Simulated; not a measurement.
Ta2Si

Input file:

```
crystal:
  lattice:
    - [-3.0957851228, 3.0957851228, 2.5425317532]
    - [3.0957851228, -3.0957851228, 2.5425317532]
    - [3.0957851228, 3.0957851228, -2.5425317532]
  atoms:
    - { symbol: Ta, position: [0.1635245974, 0.6635245974, 0.8270491947] }
    - { symbol: Ta, position: [0.6635245974, 0.8364754026, 0.5] }
    - { symbol: Ta, position: [0.8364754026, 0.3364754026, 0.1729508053] }
    - { symbol: Ta, position: [0.3364754026, 0.1635245974, 0.5] }
    - { symbol: Si, position: [0.25, 0.25, 0.0] }
    - { symbol: Si, position: [0.75, 0.75, 0.0] }
basis:
  ecutwfc: 420
kpoints:
  mp_grid: { grid: [8, 8, 8] }
  band_path:
    path:
      - [[0.0, 0.0, 0.0], [0.0, 0.0, 0.5], [-0.5, 0.5, 0.5], [0.0, 0.0, 0.0], [0.41862857, 0.41862857, -0.41862857]]
      - [[-0.41862857, 0.58137143, 0.41862857], [-0.5, 0.5, 0.5]]
      - [[0.0, 0.0, 0.5], [0.25, 0.25, 0.25], [0.0, 0.5, 0.0], [0.0, 0.0, 0.0]]
    npoints: 10
hamiltonian:
  xc: pbe
scf:
  occupations: { method: gaussian, width: 0.1 }
output:
  forces: true
  stress: true
  eigenvalues: true
  populations: true
  dos: { projected: true, de: 0.02 }
  bader: false
  write_density: true
  write_potential: true
  elf: true
  volumetric_format: npy
magnetization:
  noncollinear: true
  spin_orbit: true
```

Launched as:

```sh
dft run input.yaml --threads 1 --pin off --max-ram 2560MiB --backend cpu --events-out ev --progress --plain --runs-dir out
```

Below, planes, directions and counts refer to the conventional cell (a = 6.19 Å, b = 6.19 Å, c = 5.09 Å, α = 90.00°, β = 90.00°, γ = 90.00°).

Space group I4/mcm; a generated structure, not necessarily the stable one.

The calculation used an electronic-structure code, DFT PBE, spin-orbit coupling, plane waves, PAW.

Core electrons are frozen (PAW), and the valence fields are smoothed inside the atomic spheres.

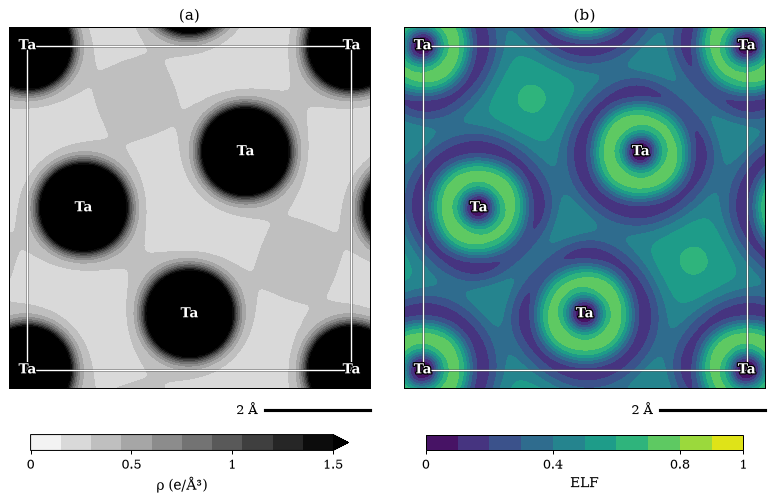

Figure 1. (a) valence electron density; (b) ELF on the (001) plane of the conventional cell.

**Interpret the plot.**

Atoms in the plane: Ta.
Ta–Ta (2.86 Å): the density is about 0.31 e/Å³ at the midpoint; the ELF is about 0.35 at the midpoint.
Between the atoms the lowest density in this plane is 0.2 e/Å³.
The features right at Ta lie inside the PAW spheres, where the map follows smoothed inner orbitals and isn't to be read closely.

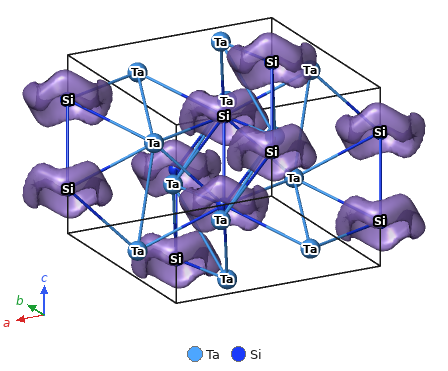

Figure 2. Isosurface of the ELF at 0.7 (purple), seen at an oblique angle. Core shells and regions of very low density are left out. Sticks mark near contacts.

**Identify the bonds, lone pairs and shells in this picture.**

The surface consists of four regions wrapped around Si (the valence shell of each), counted in one cell of 12 atoms. Any copies at cell faces, edges or corners count once. Profiles from the grid: Si–Si (2.54 Å): the ELF peaks at about 0.60 between the atoms. Ta–Si (2.64 Å): the ELF peaks at about 0.65 in the valence shell of Si, 0.9 Å from its nucleus, and is about 0.30 at the midpoint.

**Metal or insulator at this level of theory?**

It is gapless in this calculation (a metal or semimetal).

The PBE single point with spin-orbit coupling behind this (6 atoms in its input) took 4.3 min of wall time on one thread of Intel Xeon at 2.5 GHz (Skylake/Cascade Lake), with a peak memory of 1.1 GiB. The host was shared, and the program was a development build.
